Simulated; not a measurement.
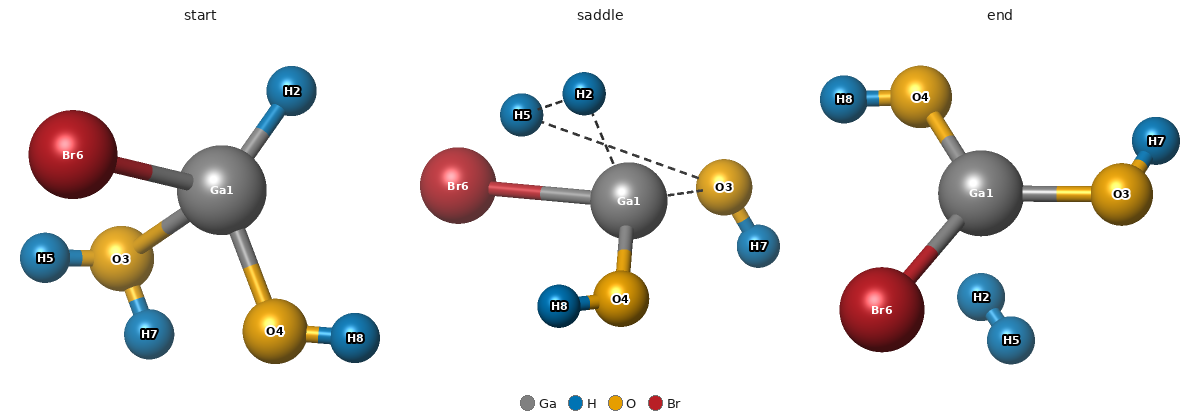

One elementary step of GaH₄O₂Br, singlet: start, first-order saddle point (changing pairs dashed) and end. Electronic energies at PBE0-D4/def2-TZVP geometries, energies in def2-TZVPP; cores frozen in correlated methods, no zero-point terms. Start and end are the structures at the ends of the path (complexes, where there are several molecules). On heavy atoms the filled d shell below the valence is correlated. The limit is the MP2 basis limit plus CCSD(T) less MP2 in triple zeta. Lines between the levels only guide the eye.

**Which bonds change in the step?**

H2–H5 (3.62 → 1.13 → 0.75 Å) forms; Ga1–H2 (1.55 → 1.68 → 2.73 Å) and O3–H5 (0.97 → 3.14 → 3.19 Å) break; Ga1–O3 (2.10 → 1.77 → 1.77 Å) shortens (lengths at start, saddle and end; changes of bond order aren't listed). The imaginary mode at the saddle is 808.3i cm⁻¹ (PBE0-D4).

**Is the step uphill or downhill with PBE0-D4?**

Uphill by 11.2 kcal/mol in electronic energy, over a barrier of 45.0 kcal/mol.

**What are the heights of saddle and end over the start, in kcal/mol? Levels: PBE0-D4 and CCSD(T) at the basis limit.**

```tsv
level	barrier	reverse barrier	step energy
PBE0-D4	45.0	33.8	11.2
CCSD(T) at the basis limit	47.7	38.3	9.4
```

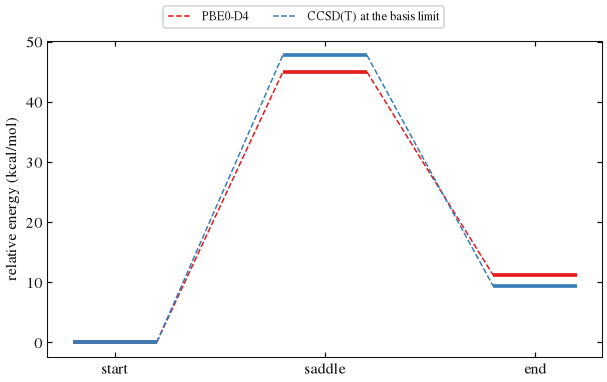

Limits of at least one run: no scalar relativity up to krypton.

Timing: 110 of the runs behind this (inputs of 2 to 8 atoms) needed 0.05 to 42 s of wall time each (median 1 s), on 8 threads of Intel Xeon 6975P-C. Among them: PBE0-D4/def2-TZVPP (5 runs, 2 to 8 atoms), 0.05 to 1.1 s each; CCSD(T)/def2-TZVPP (5 runs, 2 to 8 atoms), 0.1 to 22 s each; PBE0-D4/def2-TZVP vibrational analysis (8 atoms), 42 s. Each time covers all that its run computed. The hosts were shared, and the program was a development build.
